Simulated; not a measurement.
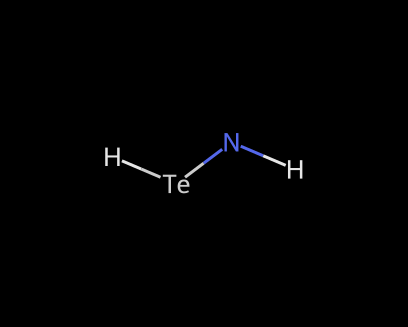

Simulated data, not a measurement (program: the program).

2D structure. State: neutral, doublet.

> Give its SMILES.

[NH][TeH]

> Give the formula, hydrogens included.

H2NTe.

> An optimisation with PBE0-D4/def2-TZVP gave a structure of which point group?

Cs.

Time and hardware: the PBE0-D4/def2-TZVP relaxation behind this (4 atoms in its input) took 16 s of wall time on 2 threads of Intel Xeon Platinum 8259CL. The host was shared, and the program was a development build.
